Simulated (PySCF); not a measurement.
CH$_{3}$ClF$_{3}$Si (charge −1): geometry relaxation

The run: geometry relaxation of CH$_{3}$ClF$_{3}$Si, charge −1, SMILES C[Si-](F)(F)(F)Cl. Method and program: PBE0-D3(BJ)/def2-SVP geometry optimisation from the GFN2-xTB point and Hessian, gas phase (PySCF 2.14.0).

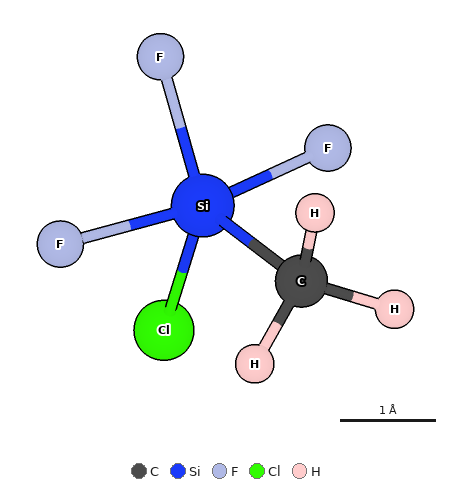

**Figure 1.** The input geometry (ball-and-stick view, seen at a tilt). Bond lengths as drawn: Cl–Si 2.12 Å, C–H 1.08 to 1.09 Å, C–Si 1.90 Å and F–Si 1.64 to 1.69 Å.

## Input
```
{"job": {"xc": "PBE0", "basis": "def2-SVP", "kind": "refine"}, "charge": -1, "multiplicity": 1}
C     -1.134718     0.058201    -0.066752
Si     0.756315    -0.058731     0.099478
F      1.338924    -0.740511     1.476460
F      0.887472    -1.597619    -0.590133
F      0.941927     1.427588     0.884901
Cl     1.797844     0.732838    -1.562967
H     -1.497467    -0.519621    -0.909748
H     -1.461786     1.085256    -0.186925
H     -1.600055    -0.335391     0.831457
```

The first line tells a small driver script what to run in PySCF; the rest is the geometry in Å.

Machine: 1 CPU thread, shared host.

Run as:
```bash
OMP_NUM_THREADS=1 python <driver script> task.json out
```

## Log
```
step      E/eV     max force
  0    -29614.59123   0.9507
  1    -29614.67062   0.1774
  2    -29614.67761   0.2172
  3    -29614.67837   0.1482
  4    -29614.67200   0.3105
  5    -29614.68030   0.0727
  6    -29614.68061   0.0218
  7    -29614.68064   0.0101
```

## Trajectory as extended XYZ (Å, eV, eV/Å), 8 frames, from step=0 to step=7
```
9
Properties=species:S:1:pos:R:3:forces:R:3 step=0 energy=-29614.59123
C    -1.1347    0.0582   -0.0668    0.7700   0.0260  -0.1140
Si    0.7563   -0.0587    0.0995   -0.6250  -0.1340   0.2820
F     1.3389   -0.7405    1.4765    0.3550  -0.3840   0.7940
F     0.8875   -1.5976   -0.5901   -0.2090   0.0480  -0.2860
F     0.9419    1.4276    0.8849   -0.2150   0.2090  -0.2120
Cl    1.7978    0.7328   -1.5630    0.4110   0.2780  -0.5860
H    -1.4975   -0.5196   -0.9097   -0.1380  -0.3660  -0.4170
H    -1.4618    1.0853   -0.1869   -0.1150   0.5580   0.0030
H    -1.6001   -0.3354    0.8315   -0.2360  -0.2350   0.5360
9
Properties=species:S:1:pos:R:3:forces:R:3 step=1 energy=-29614.67062
C    -1.1380    0.0551   -0.0604    0.1700   0.0480  -0.0160
Si    0.7457   -0.0618    0.1103   -0.0760   0.0790  -0.0770
F     1.3919   -0.7200    1.4913    0.0790  -0.0610   0.1430
F     0.8281   -1.5926   -0.5955   -0.0800   0.0090  -0.0440
F     0.8889    1.4584    0.8323   -0.0700  -0.0050  -0.0510
Cl    1.8925    0.7011   -1.5683    0.0550  -0.0020  -0.0030
H    -1.4983   -0.4853   -0.9424   -0.0200  -0.1260  -0.1160
H    -1.4738    1.0970   -0.1143   -0.0110   0.1380   0.0280
H    -1.6086   -0.4000    0.8227   -0.0490  -0.0790   0.1350
9
Properties=species:S:1:pos:R:3:forces:R:3 step=2 energy=-29614.67761
C    -1.1442    0.0560   -0.0587   -0.1790   0.1110   0.0530
Si    0.7399   -0.0522    0.1008    0.0700  -0.0080   0.0620
F     1.4480   -0.6802    1.4735   -0.0490   0.0270  -0.0940
F     0.7657   -1.6009   -0.5844    0.0060   0.1090   0.0320
F     0.8429    1.4883    0.7965    0.0180  -0.0970  -0.0710
Cl    1.9740    0.6497   -1.5415   -0.0370  -0.0320   0.0690
H    -1.4993   -0.4418   -0.9769    0.0320   0.0220   0.1050
H    -1.4962    1.1042   -0.0377    0.0560  -0.2030   0.0000
H    -1.6024   -0.4710    0.8042    0.0830   0.0700  -0.1570
9
Properties=species:S:1:pos:R:3:forces:R:3 step=3 energy=-29614.67837
C    -1.1471    0.0572   -0.0556    0.0360  -0.0590  -0.0650
Si    0.7377   -0.0490    0.0925    0.0400  -0.1190   0.0220
F     1.4478   -0.7119    1.4468   -0.0470   0.0350  -0.0900
F     0.7493   -1.5767   -0.6354    0.0680   0.0460   0.0260
F     0.8272    1.4719    0.8173    0.0380   0.0360   0.0080
Cl    2.0136    0.6797   -1.5049   -0.0460  -0.0290   0.0490
H    -1.5127   -0.5196   -0.9154   -0.0240  -0.0230  -0.0510
H    -1.4981    1.0929   -0.1172   -0.0480   0.1400   0.0080
H    -1.5893   -0.3924    0.8477   -0.0170  -0.0270   0.0930
9
Properties=species:S:1:pos:R:3:forces:R:3 step=4 energy=-29614.67200
C    -1.1431    0.0586   -0.0530    0.1240  -0.0930  -0.0080
Si    0.7421   -0.0464    0.0948   -0.1420   0.0550  -0.0930
F     1.3566   -0.7070    1.4874    0.1160  -0.0310   0.1450
F     0.7959   -1.5650   -0.6151   -0.0290  -0.2900  -0.1070
F     0.8856    1.4773    0.7803   -0.0260   0.2150   0.1500
Cl    1.9723    0.6698   -1.5444    0.0790   0.0270  -0.0740
H    -1.4996   -0.4819   -0.9395   -0.0420   0.0010  -0.0730
H    -1.5056    1.0921   -0.0614   -0.0580   0.1350  -0.0120
H    -1.5757   -0.4455    0.8266   -0.0240  -0.0180   0.0710
9
Properties=species:S:1:pos:R:3:forces:R:3 step=5 energy=-29614.68030
C    -1.1468    0.0574   -0.0588    0.0310   0.0140  -0.0040
Si    0.7388   -0.0534    0.0935    0.0080   0.0720  -0.0060
F     1.4260   -0.7068    1.4586    0.0120  -0.0150   0.0440
F     0.7773   -1.5831   -0.6228   -0.0370   0.0030   0.0000
F     0.8426    1.4754    0.8099   -0.0150  -0.0480  -0.0230
Cl    1.9915    0.6735   -1.5175    0.0140   0.0090  -0.0150
H    -1.5169   -0.4985   -0.9312   -0.0110  -0.0240  -0.0270
H    -1.4989    1.0982   -0.0952    0.0120   0.0080   0.0020
H    -1.5853   -0.4107    0.8392   -0.0150  -0.0180   0.0280
9
Properties=species:S:1:pos:R:3:forces:R:3 step=6 energy=-29614.68061
C    -1.1463    0.0570   -0.0584   -0.0090   0.0140   0.0080
Si    0.7394   -0.0500    0.0924   -0.0150  -0.0150  -0.0050
F     1.4226   -0.7044    1.4605    0.0100  -0.0040   0.0090
F     0.7697   -1.5804   -0.6224    0.0020  -0.0060  -0.0060
F     0.8432    1.4767    0.8048    0.0000   0.0210   0.0030
Cl    1.9988    0.6713   -1.5179    0.0030  -0.0040   0.0010
H    -1.5156   -0.4974   -0.9335   -0.0010   0.0020   0.0000
H    -1.5009    1.0977   -0.0885    0.0040  -0.0120  -0.0010
H    -1.5825   -0.4184    0.8388    0.0060   0.0050  -0.0100
9
Properties=species:S:1:pos:R:3:forces:R:3 step=7 energy=-29614.68064
C    -1.1471    0.0572   -0.0583   -0.0010  -0.0010   0.0030
Si    0.7388   -0.0505    0.0928    0.0040   0.0050  -0.0010
F     1.4283   -0.7029    1.4592   -0.0040   0.0020  -0.0020
F     0.7676   -1.5810   -0.6216   -0.0010  -0.0100  -0.0010
F     0.8405    1.4779    0.8038    0.0010   0.0030   0.0030
Cl    2.0010    0.6689   -1.5161    0.0000  -0.0030   0.0010
H    -1.5158   -0.4949   -0.9351    0.0000   0.0020   0.0010
H    -1.5012    1.0978   -0.0862    0.0000   0.0000   0.0000
H    -1.5835   -0.4204    0.8372    0.0010   0.0030  -0.0040
```

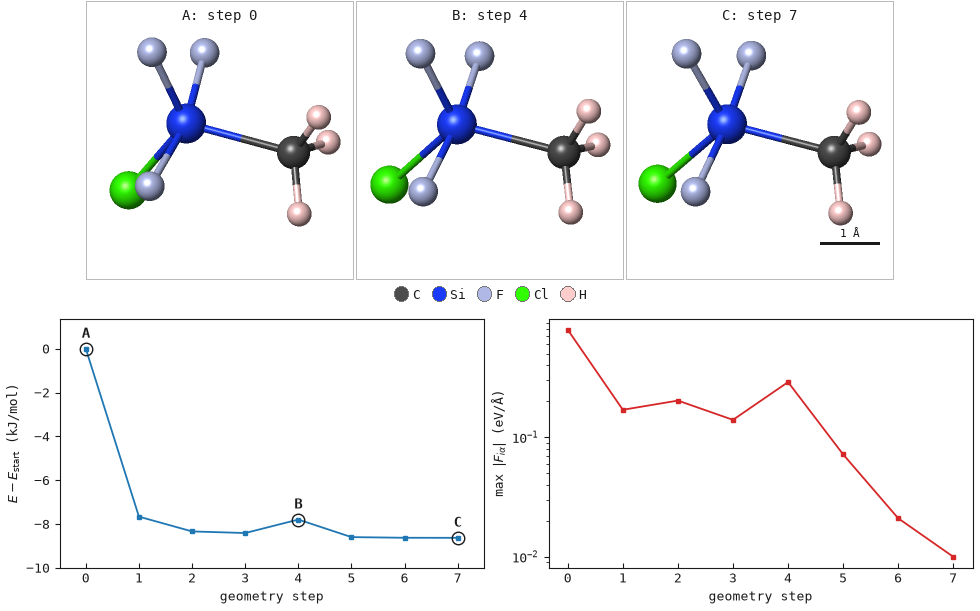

**Figure 2.** Frames of the relaxation (ball-and-stick view, seen at a tilt) above the curves, on which the letters mark them (steps are counted from 0).

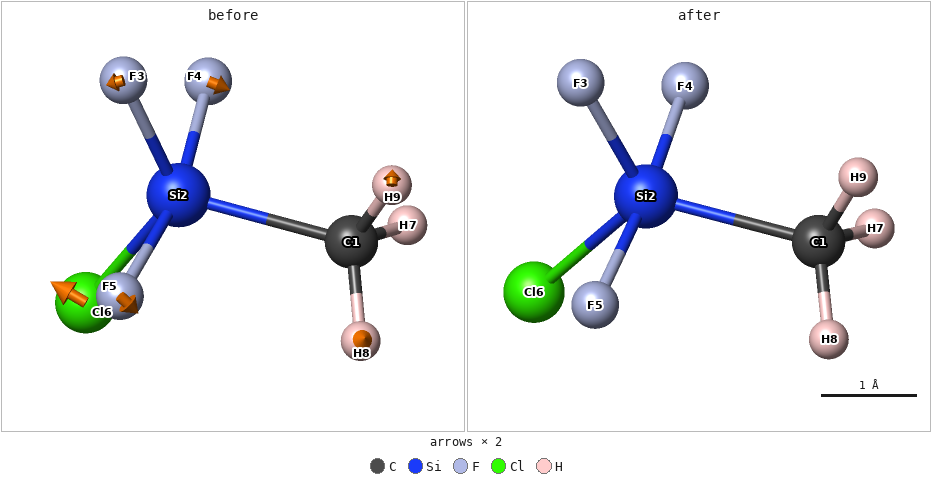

**Figure 3.** Before (left) and after (right) the relaxation, at one scale (ball-and-stick view, seen at a tilt). The orange arrows give the displacements, magnified 2 times. Over 7 geometry steps the energy falls by 8.63 kJ/mol. The largest force component goes from 0.79 to 0.01 eV/Å. The largest move after the best rigid fit is that of Cl6, 0.22 Å. By element the largest moves are Cl 0.22 Å, F 0.14 Å, H 0.11 Å, Si 0.02 Å, C 0.01 Å. Among the contacts that change: Si2–Cl6 2.115 → 2.168 Å, Si2–F3 1.643 → 1.664 Å, C1–H9 1.086 → 1.105 Å, C1–H7 1.084 → 1.100 Å. Among the angles that change: F3–Si2–Cl6 129.7° → 119.9°, F4–Si2–F5 168.6° → 175.6°, C1–Si2–Cl6 113.4° → 120.1°. (Atoms are counted from 1 in the order of the input.)

## Results in brief

| quantity | value |
| --- | --- |
| outcome | converged |
| total energy | −1088.319449 hartree |
| wall time | 45 s |
| peak memory | 0.56 GiB |

Hardware: one thread of Intel Xeon Platinum 8581C. The machine was shared with other jobs.
